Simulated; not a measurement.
# Does disorder add resistance in series? Ni(111) layers with 25 % Zn

Two lengths of the disordered region are known. What area resistance does the third give?

How it was computed: unnamed code, plane waves with PAW datasets at their recommended cutoffs (420 eV for most), Fermi-Dirac smearing; ballistic transmission by layer matching. The area resistance is RA = A (h/2e²)(1/T − 1/N), with T the zone-mean transmission per spin and N the lead's channels, both averaged over a few energies near the Fermi level; for magnets each spin is taken apart, with h/e², and the two conduct in parallel. Lateral cell 2x2, PBE, a fresh random draw for each length.

Results; the value marked ? is to be predicted:

```tsv
length (Å)	channels N, both spins	RA (fΩ m²)
8.14	9.423	0.436
16.3	9.430	0.878
24.4	9.410	?
```

**Estimate by hand.**

Ohm's law makes RA linear in the length: the slope is (0.878 − 0.436)/(16.3 − 8.14) = 0.0543 fΩ m² per Å, or 54 µΩ cm. Then 0.878 + 0.0543 × 8.14. Predicted: 1.32 fΩ m².

Check against the run:

1.32 fΩ m², so the prediction is 0.37 % too low. The three lengths together give 55 µΩ cm. The two increments are 0.44 and 0.45 fΩ m², roughly as Ohm's law has it, though with one draw for each length that is a weak test.

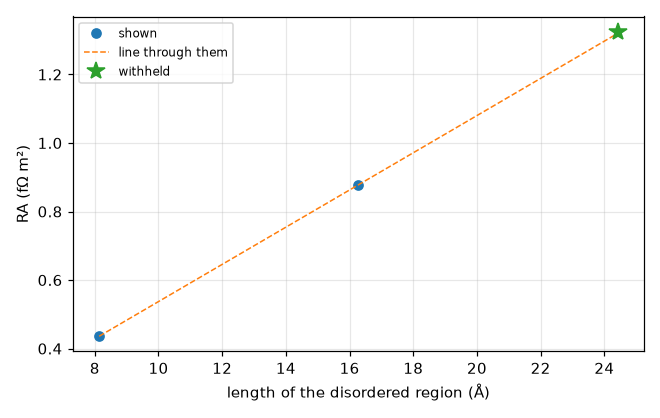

Area resistance against length.

**Limits.** The scatterers repeat sideways with the small cell. The slope is a raw one; a model of isotropic scattering puts it 1.01 times the bulk value over these lengths. Atoms sit unrelaxed on the host's lattice, and the pair may not mix at random in practice.

Measured cost of this study's runs, whether or not they are used above (SCF and transmission, PBE, spin-polarised, k-mesh 5×5×1, cutoff 420 eV), all on 4 threads of Intel Xeon Platinum 8259CL at 2.50GHz (Skylake/Cascade Lake), shared host:

| formula | atoms | wall time |
| --- | --- | --- |
| ZnNi9 | 40 | 11 min |
| ZnNi6 | 56 | 40 min |
| ZnNi5 | 72 | 81 min |

[Logs are printed without paths, hosts, clocks, repeated set-up lines and the standing remarks that a program may print on its own settings, such as how far it seeks lower states.]
